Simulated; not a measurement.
**Run report: C$_{3}$H$_{10}$S$_{2}$Si, molecular dynamics (part 1 of 4)**

The run: molecular dynamics of C$_{3}$H$_{10}$S$_{2}$Si, SMILES C[SiH2]CSCS. Method and program: RKS B3LYP/STO-3G.

It belongs to a series of runs on one base structure; here: dynamics from the start. Figures and captions count atoms from 1; the log counts them from 0 in places.

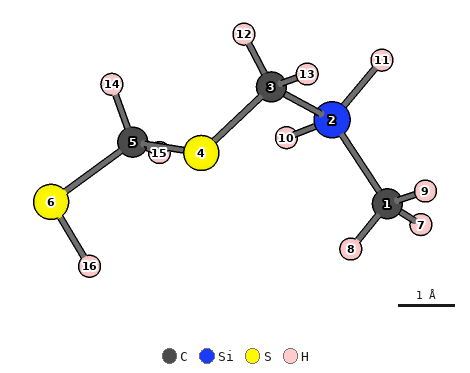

*The structure as given in the input (ball-and-stick view, seen at a tilt; atoms are numbered from 1 in the order of the input).*

Bond lengths as drawn: C–H 1.10 to 1.11 Å, C–S 1.83 to 1.85 Å, C–Si 1.88 to 1.89 Å, H–S 1.36 Å and H–Si 1.45 Å.

**Input file**
```yaml
crystal:
  periodic: [false, false, false]
  atoms:
    - { symbol: C, position_ang: [0.040253, -2.497751, 0.206571] }
    - { symbol: Si, position_ang: [1.109618, -1.039141, -0.292156] }
    - { symbol: C, position_ang: [0.924676, 0.382539, 0.943546] }
    - { symbol: S, position_ang: [-0.761846, 1.097218, 1.138933] }
    - { symbol: C, position_ang: [-0.794667, 2.100773, -0.409366] }
    - { symbol: S, position_ang: [-2.373473, 2.992398, -0.653831] }
    - { symbol: H, position_ang: [0.108814, -3.309328, -0.529218] }
    - { symbol: H, position_ang: [-1.01529, -2.206652, 0.28492] }
    - { symbol: H, position_ang: [0.345413, -2.904077, 1.179256] }
    - { symbol: H, position_ang: [0.731262, -0.593168, -1.614535] }
    - { symbol: H, position_ang: [2.498894, -1.442183, -0.337409] }
    - { symbol: H, position_ang: [1.637312, 1.188331, 0.700655] }
    - { symbol: H, position_ang: [1.208304, 0.019074, 1.943767] }
    - { symbol: H, position_ang: [-0.003232, 2.872164, -0.375646] }
    - { symbol: H, position_ang: [-0.576983, 1.458821, -1.283863] }
    - { symbol: H, position_ang: [-3.101956, 1.858582, -0.857423] }
basis:
  gaussian: { orbitals: STO-3G }
hamiltonian:
  xc: b3lyp
md:
  timestep: 0.5
  n_steps: 497
  ensemble: nve
  temperature: 300.0
  initial_velocities: maxwell_boltzmann
  seed: 364715
scf:
  lower_state_search: "off"
```

Launch command:
```bash
dft run input.yaml --threads 1 --pin off --max-ram 2048MiB --backend cpu --events-out ev --progress --plain --runs-dir out
```

**What the program printed**
```
Engine: dft, x86_64-unknown-linux-gnu
Functional definition: B3LYP
  parameter a0 = 0.2
  parameter ax = 0.72
  parameter ac = 0.81
  exchange = (1 - a0 - ax)*slater_x + ax*b88_x + a0*exact_x
  correlation = (1 - ac)*vwn_rpa_c + ac*lyp_c
these checks for a lower state are left out or cut short: stability, starts, cluster_reference, orbital_swaps, neighbouring_geometries, increment
715 factors; integrals over basis functions are off by at most 1.4e-5 eV
mean field evaluation 1: about -32452.9506 eV, gradient 1.6e1 eV
mean field evaluation 2: about -32453.2386 eV, gradient 1.3e1 eV
mean field evaluation 4: about -32453.7901 eV, gradient 4.6e-1 eV
mean field evaluation 8: about -32453.7259 eV, gradient 1.2e-2 eV
mean field -32453.72589144 eV, -1192.6524285851 hartree, gradient 5.8e-6 eV, S^2 0.000000; 0 other end points of the search recorded, 0 dependent functions left out
the calculation of the forces begins
reference -32453.72612747 eV, -1192.6524372590 hartree; 37, 37 occupied and 15, 15 virtual orbitals, 715 factors
md step     0: t =     0.00 fs  T =   300.0 K  F+E_penalty+E_count = -32453.72589144 eV  E_kin = 0.542892 eV  conserved = -32453.18299945 eV  (13 SCF iters)
these checks for a lower state are left out or cut short: stability, starts, cluster_reference, orbital_swaps, neighbouring_geometries, increment
715 factors; integrals over basis functions are off by at most 1.4e-5 eV
mean field evaluation 16: about -32453.7714 eV, gradient 7.5e-1 eV
mean field -32453.70973759 eV, -1192.6518349421 hartree, gradient 1.3e-6 eV, S^2 0.000000; 0 other end points of the search recorded, 0 dependent functions left out
the calculation of the forces begins
reference -32453.70997330 eV, -1192.6518436039 hartree; 37, 37 occupied and 15, 15 virtual orbitals, 715 factors
md step     1: t =     0.50 fs  T =   291.2 K  F+E_penalty+E_count = -32453.70973759 eV  E_kin = 0.527006 eV  conserved = -32453.18273194 eV  (18 SCF iters)
[... from here on the SCF iterations and repeated set-up lines of each step are left out, up to the last step ...]
md step     2: t =     1.00 fs  T =   267.2 K  F+E_penalty+E_count = -32453.66537882 eV  E_kin = 0.483479 eV  conserved = -32453.18190016 eV  (18 SCF iters)
md step     3: t =     1.50 fs  T =   235.0 K  F+E_penalty+E_count = -32453.60595767 eV  E_kin = 0.425179 eV  conserved = -32453.18077839 eV  (18 SCF iters)
md step     4: t =     2.00 fs  T =   204.0 K  F+E_penalty+E_count = -32453.54902354 eV  E_kin = 0.369235 eV  conserved = -32453.17978893 eV  (18 SCF iters)
md step     5: t =     2.50 fs  T =   182.7 K  F+E_penalty+E_count = -32453.50998719 eV  E_kin = 0.330664 eV  conserved = -32453.17932301 eV  (18 SCF iters)
md step     6: t =     3.00 fs  T =   175.0 K  F+E_penalty+E_count = -32453.49613805 eV  E_kin = 0.316599 eV  conserved = -32453.17953944 eV  (18 SCF iters)
md step     7: t =     3.50 fs  T =   179.0 K  F+E_penalty+E_count = -32453.50420744 eV  E_kin = 0.323922 eV  conserved = -32453.18028553 eV  (18 SCF iters)
md step     8: t =     4.00 fs  T =   188.7 K  F+E_penalty+E_count = -32453.52264508 eV  E_kin = 0.341444 eV  conserved = -32453.18120070 eV  (18 SCF iters)
md step     9: t =     4.50 fs  T =   196.3 K  F+E_penalty+E_count = -32453.53711155 eV  E_kin = 0.355199 eV  conserved = -32453.18191270 eV  (18 SCF iters)
md step    10: t =     5.00 fs  T =   195.7 K  F+E_penalty+E_count = -32453.53626810 eV  E_kin = 0.354079 eV  conserved = -32453.18218876 eV  (18 SCF iters)
md step    11: t =     5.50 fs  T =   184.3 K  F+E_penalty+E_count = -32453.51552453 eV  E_kin = 0.333546 eV  conserved = -32453.18197897 eV  (18 SCF iters)
md step    12: t =     6.00 fs  T =   163.9 K  F+E_penalty+E_count = -32453.47795685 eV  E_kin = 0.296572 eV  conserved = -32453.18138510 eV  (18 SCF iters)
md step    13: t =     6.50 fs  T =   139.3 K  F+E_penalty+E_count = -32453.43277114 eV  E_kin = 0.252161 eV  conserved = -32453.18061008 eV  (18 SCF iters)
md step    14: t =     7.00 fs  T =   117.3 K  F+E_penalty+E_count = -32453.39209373 eV  E_kin = 0.212189 eV  conserved = -32453.17990483 eV  (18 SCF iters)
md step    15: t =     7.50 fs  T =   103.6 K  F+E_penalty+E_count = -32453.36698553 eV  E_kin = 0.187485 eV  conserved = -32453.17950019 eV  (12 SCF iters)
md step    16: t =     8.00 fs  T =   101.8 K  F+E_penalty+E_count = -32453.36380610 eV  E_kin = 0.184280 eV  conserved = -32453.17952658 eV  (12 SCF iters)
md step    17: t =     8.50 fs  T =   111.7 K  F+E_penalty+E_count = -32453.38217292 eV  E_kin = 0.202210 eV  conserved = -32453.17996250 eV  (12 SCF iters)
md step    18: t =     9.00 fs  T =   129.7 K  F+E_penalty+E_count = -32453.41528831 eV  E_kin = 0.234640 eV  conserved = -32453.18064860 eV  (13 SCF iters)
md step    19: t =     9.50 fs  T =   149.8 K  F+E_penalty+E_count = -32453.45242184 eV  E_kin = 0.271065 eV  conserved = -32453.18135681 eV  (18 SCF iters)
md step    20: t =    10.00 fs  T =   166.1 K  F+E_penalty+E_count = -32453.48251400 eV  E_kin = 0.300649 eV  conserved = -32453.18186483 eV  (18 SCF iters)
md step    21: t =    10.50 fs  T =   174.4 K  F+E_penalty+E_count = -32453.49769420 eV  E_kin = 0.315676 eV  conserved = -32453.18201826 eV  (18 SCF iters)
md step    22: t =    11.00 fs  T =   173.5 K  F+E_penalty+E_count = -32453.49570717 eV  E_kin = 0.313931 eV  conserved = -32453.18177614 eV  (18 SCF iters)
md step    23: t =    11.50 fs  T =   165.4 K  F+E_penalty+E_count = -32453.48049843 eV  E_kin = 0.299259 eV  conserved = -32453.18123991 eV  (18 SCF iters)
md step    24: t =    12.00 fs  T =   154.7 K  F+E_penalty+E_count = -32453.46056528 eV  E_kin = 0.279934 eV  conserved = -32453.18063170 eV  (18 SCF iters)
md step    25: t =    12.50 fs  T =   146.6 K  F+E_penalty+E_count = -32453.44547569 eV  E_kin = 0.265272 eV  conserved = -32453.18020364 eV  (18 SCF iters)
md step    26: t =    13.00 fs  T =   144.7 K  F+E_penalty+E_count = -32453.44197222 eV  E_kin = 0.261856 eV  conserved = -32453.18011659 eV  (18 SCF iters)
md step    27: t =    13.50 fs  T =   149.8 K  F+E_penalty+E_count = -32453.45148218 eV  E_kin = 0.271112 eV  conserved = -32453.18036978 eV  (18 SCF iters)
md step    28: t =    14.00 fs  T =   159.8 K  F+E_penalty+E_count = -32453.47008566 eV  E_kin = 0.289260 eV  conserved = -32453.18082544 eV  (18 SCF iters)
md step    29: t =    14.50 fs  T =   170.9 K  F+E_penalty+E_count = -32453.49061868 eV  E_kin = 0.309328 eV  conserved = -32453.18129115 eV  (18 SCF iters)
md step    30: t =    15.00 fs  T =   179.1 K  F+E_penalty+E_count = -32453.50571748 eV  E_kin = 0.324129 eV  conserved = -32453.18158852 eV  (18 SCF iters)
md step    31: t =    15.50 fs  T =   181.8 K  F+E_penalty+E_count = -32453.51064101 eV  E_kin = 0.329035 eV  conserved = -32453.18160614 eV  (18 SCF iters)
md step    32: t =    16.00 fs  T =   178.9 K  F+E_penalty+E_count = -32453.50503050 eV  E_kin = 0.323699 eV  conserved = -32453.18133190 eV  (18 SCF iters)
md step    33: t =    16.50 fs  T =   172.5 K  F+E_penalty+E_count = -32453.49307460 eV  E_kin = 0.312207 eV  conserved = -32453.18086759 eV  (18 SCF iters)
md step    34: t =    17.00 fs  T =   166.6 K  F+E_penalty+E_count = -32453.48188573 eV  E_kin = 0.301480 eV  conserved = -32453.18040539 eV  (18 SCF iters)
md step    35: t =    17.50 fs  T =   164.9 K  F+E_penalty+E_count = -32453.47851260 eV  E_kin = 0.298361 eV  conserved = -32453.18015170 eV  (18 SCF iters)
md step    36: t =    18.00 fs  T =   169.4 K  F+E_penalty+E_count = -32453.48677338 eV  E_kin = 0.306545 eV  conserved = -32453.18022798 eV  (18 SCF iters)
md step    37: t =    18.50 fs  T =   179.5 K  F+E_penalty+E_count = -32453.50541010 eV  E_kin = 0.324804 eV  conserved = -32453.18060592 eV  (18 SCF iters)
md step    38: t =    19.00 fs  T =   192.0 K  F+E_penalty+E_count = -32453.52850710 eV  E_kin = 0.347379 eV  conserved = -32453.18112782 eV  (18 SCF iters)
md step    39: t =    19.50 fs  T =   202.4 K  F+E_penalty+E_count = -32453.54791239 eV  E_kin = 0.366328 eV  conserved = -32453.18158448 eV  (18 SCF iters)
md step    40: t =    20.00 fs  T =   207.0 K  F+E_penalty+E_count = -32453.55648192 eV  E_kin = 0.374678 eV  conserved = -32453.18180394 eV  (18 SCF iters)
md step    41: t =    20.50 fs  T =   204.0 K  F+E_penalty+E_count = -32453.55080246 eV  E_kin = 0.369100 eV  conserved = -32453.18170271 eV  (18 SCF iters)
md step    42: t =    21.00 fs  T =   194.1 K  F+E_penalty+E_count = -32453.53249117 eV  E_kin = 0.351175 eV  conserved = -32453.18131572 eV  (18 SCF iters)
md step    43: t =    21.50 fs  T =   180.6 K  F+E_penalty+E_count = -32453.50762695 eV  E_kin = 0.326833 eV  conserved = -32453.18079393 eV  (18 SCF iters)
md step    44: t =    22.00 fs  T =   168.0 K  F+E_penalty+E_count = -32453.48436949 eV  E_kin = 0.304009 eV  conserved = -32453.18036077 eV  (18 SCF iters)
md step    45: t =    22.50 fs  T =   159.9 K  F+E_penalty+E_count = -32453.46949767 eV  E_kin = 0.289282 eV  conserved = -32453.18021542 eV  (18 SCF iters)
md step    46: t =    23.00 fs  T =   157.5 K  F+E_penalty+E_count = -32453.46536878 eV  E_kin = 0.284948 eV  conserved = -32453.18042086 eV  (18 SCF iters)
md step    47: t =    23.50 fs  T =   159.2 K  F+E_penalty+E_count = -32453.46895895 eV  E_kin = 0.288100 eV  conserved = -32453.18085920 eV  (18 SCF iters)
md step    48: t =    24.00 fs  T =   161.5 K  F+E_penalty+E_count = -32453.47361403 eV  E_kin = 0.292311 eV  conserved = -32453.18130335 eV  (18 SCF iters)
md step    49: t =    24.50 fs  T =   160.7 K  F+E_penalty+E_count = -32453.47245524 eV  E_kin = 0.290898 eV  conserved = -32453.18155755 eV  (17 SCF iters)
md step    50: t =    25.00 fs  T =   154.7 K  F+E_penalty+E_count = -32453.46142721 eV  E_kin = 0.279885 eV  conserved = -32453.18154186 eV  (17 SCF iters)
md step    51: t =    25.50 fs  T =   143.3 K  F+E_penalty+E_count = -32453.44061031 eV  E_kin = 0.259314 eV  conserved = -32453.18129631 eV  (18 SCF iters)
md step    52: t =    26.00 fs  T =   128.7 K  F+E_penalty+E_count = -32453.41373291 eV  E_kin = 0.232816 eV  conserved = -32453.18091711 eV  (18 SCF iters)
md step    53: t =    26.50 fs  T =   113.9 K  F+E_penalty+E_count = -32453.38670532 eV  E_kin = 0.206192 eV  conserved = -32453.18051378 eV  (18 SCF iters)
md step    54: t =    27.00 fs  T =   102.6 K  F+E_penalty+E_count = -32453.36584067 eV  E_kin = 0.185642 eV  conserved = -32453.18019907 eV  (18 SCF iters)
md step    55: t =    27.50 fs  T =    97.2 K  F+E_penalty+E_count = -32453.35601448 eV  E_kin = 0.175939 eV  conserved = -32453.18007529 eV  (12 SCF iters)
md step    56: t =    28.00 fs  T =    98.8 K  F+E_penalty+E_count = -32453.35904693 eV  E_kin = 0.178850 eV  conserved = -32453.18019667 eV  (18 SCF iters)
md step    57: t =    28.50 fs  T =   106.3 K  F+E_penalty+E_count = -32453.37290174 eV  E_kin = 0.192371 eV  conserved = -32453.18053063 eV  (18 SCF iters)
md step    58: t =    29.00 fs  T =   116.7 K  F+E_penalty+E_count = -32453.39222717 eV  E_kin = 0.211263 eV  conserved = -32453.18096430 eV  (18 SCF iters)
md step    59: t =    29.50 fs  T =   126.4 K  F+E_penalty+E_count = -32453.41013108 eV  E_kin = 0.228779 eV  conserved = -32453.18135207 eV  (18 SCF iters)
md step    60: t =    30.00 fs  T =   132.0 K  F+E_penalty+E_count = -32453.42049099 eV  E_kin = 0.238927 eV  conserved = -32453.18156431 eV  (18 SCF iters)
md step    61: t =    30.50 fs  T =   131.8 K  F+E_penalty+E_count = -32453.42001504 eV  E_kin = 0.238493 eV  conserved = -32453.18152172 eV  (18 SCF iters)
md step    62: t =    31.00 fs  T =   126.1 K  F+E_penalty+E_count = -32453.40948567 eV  E_kin = 0.228266 eV  conserved = -32453.18122009 eV  (18 SCF iters)
md step    63: t =    31.50 fs  T =   117.7 K  F+E_penalty+E_count = -32453.39377873 eV  E_kin = 0.213032 eV  conserved = -32453.18074668 eV  (18 SCF iters)
md step    64: t =    32.00 fs  T =   110.6 K  F+E_penalty+E_count = -32453.38038935 eV  E_kin = 0.200106 eV  conserved = -32453.18028346 eV  (18 SCF iters)
md step    65: t =    32.50 fs  T =   108.6 K  F+E_penalty+E_count = -32453.37657401 eV  E_kin = 0.196530 eV  conserved = -32453.18004391 eV  (12 SCF iters)
md step    66: t =    33.00 fs  T =   113.8 K  F+E_penalty+E_count = -32453.38607604 eV  E_kin = 0.205909 eV  conserved = -32453.18016655 eV  (18 SCF iters)
md step    67: t =    33.50 fs  T =   125.1 K  F+E_penalty+E_count = -32453.40705045 eV  E_kin = 0.226427 eV  conserved = -32453.18062386 eV  (18 SCF iters)
md step    68: t =    34.00 fs  T =   138.9 K  F+E_penalty+E_count = -32453.43251951 eV  E_kin = 0.251297 eV  conserved = -32453.18122202 eV  (18 SCF iters)
md step    69: t =    34.50 fs  T =   150.1 K  F+E_penalty+E_count = -32453.45334224 eV  E_kin = 0.271645 eV  conserved = -32453.18169771 eV  (18 SCF iters)
md step    70: t =    35.00 fs  T =   154.9 K  F+E_penalty+E_count = -32453.46224441 eV  E_kin = 0.280397 eV  conserved = -32453.18184775 eV  (18 SCF iters)
md step    71: t =    35.50 fs  T =   152.2 K  F+E_penalty+E_count = -32453.45696241 eV  E_kin = 0.275348 eV  conserved = -32453.18161419 eV  (18 SCF iters)
md step    72: t =    36.00 fs  T =   143.7 K  F+E_penalty+E_count = -32453.44115513 eV  E_kin = 0.260055 eV  conserved = -32453.18109966 eV  (18 SCF iters)
md step    73: t =    36.50 fs  T =   133.9 K  F+E_penalty+E_count = -32453.42281399 eV  E_kin = 0.242291 eV  conserved = -32453.18052275 eV  (18 SCF iters)
md step    74: t =    37.00 fs  T =   127.5 K  F+E_penalty+E_count = -32453.41090019 eV  E_kin = 0.230781 eV  conserved = -32453.18011950 eV  (18 SCF iters)
md step    75: t =    37.50 fs  T =   128.0 K  F+E_penalty+E_count = -32453.41166286 eV  E_kin = 0.231614 eV  conserved = -32453.18004896 eV  (12 SCF iters)
md step    76: t =    38.00 fs  T =   135.9 K  F+E_penalty+E_count = -32453.42617608 eV  E_kin = 0.245851 eV  conserved = -32453.18032484 eV  (12 SCF iters)
md step    77: t =    38.50 fs  T =   148.8 K  F+E_penalty+E_count = -32453.45009339 eV  E_kin = 0.269269 eV  conserved = -32453.18082419 eV  (18 SCF iters)
md step    78: t =    39.00 fs  T =   162.6 K  F+E_penalty+E_count = -32453.47551600 eV  E_kin = 0.294158 eV  conserved = -32453.18135836 eV  (18 SCF iters)
md step    79: t =    39.50 fs  T =   172.5 K  F+E_penalty+E_count = -32453.49393495 eV  E_kin = 0.312185 eV  conserved = -32453.18174990 eV  (18 SCF iters)
md step    80: t =    40.00 fs  T =   175.2 K  F+E_penalty+E_count = -32453.49902376 eV  E_kin = 0.317133 eV  conserved = -32453.18189076 eV  (18 SCF iters)
md step    81: t =    40.50 fs  T =   169.5 K  F+E_penalty+E_count = -32453.48846704 eV  E_kin = 0.306728 eV  conserved = -32453.18173858 eV  (18 SCF iters)
md step    82: t =    41.00 fs  T =   156.6 K  F+E_penalty+E_count = -32453.46466260 eV  E_kin = 0.283343 eV  conserved = -32453.18131963 eV  (18 SCF iters)
md step    83: t =    41.50 fs  T =   140.1 K  F+E_penalty+E_count = -32453.43427797 eV  E_kin = 0.253546 eV  conserved = -32453.18073221 eV  (18 SCF iters)
md step    84: t =    42.00 fs  T =   125.1 K  F+E_penalty+E_count = -32453.40660725 eV  E_kin = 0.226455 eV  conserved = -32453.18015219 eV  (18 SCF iters)
md step    85: t =    42.50 fs  T =   116.6 K  F+E_penalty+E_count = -32453.39075251 eV  E_kin = 0.210957 eV  conserved = -32453.17979519 eV  (12 SCF iters)
md step    86: t =    43.00 fs  T =   117.4 K  F+E_penalty+E_count = -32453.39225884 eV  E_kin = 0.212429 eV  conserved = -32453.17982985 eV  (12 SCF iters)
md step    87: t =    43.50 fs  T =   127.3 K  F+E_penalty+E_count = -32453.41055626 eV  E_kin = 0.230277 eV  conserved = -32453.18027945 eV  (12 SCF iters)
md step    88: t =    44.00 fs  T =   142.4 K  F+E_penalty+E_count = -32453.43865301 eV  E_kin = 0.257664 eV  conserved = -32453.18098946 eV  (18 SCF iters)
md step    89: t =    44.50 fs  T =   156.9 K  F+E_penalty+E_count = -32453.46553738 eV  E_kin = 0.283845 eV  conserved = -32453.18169246 eV  (18 SCF iters)
md step    90: t =    45.00 fs  T =   164.8 K  F+E_penalty+E_count = -32453.48032023 eV  E_kin = 0.298197 eV  conserved = -32453.18212371 eV  (18 SCF iters)
```

The B3LYP/STO-3G dynamics run behind this (16 atoms in its input) took 21 min (wall time) on one thread of AMD EPYC 7B13 (Zen 3), with a peak memory of 0.14 GiB. The host was shared with other jobs. The program was a development build.
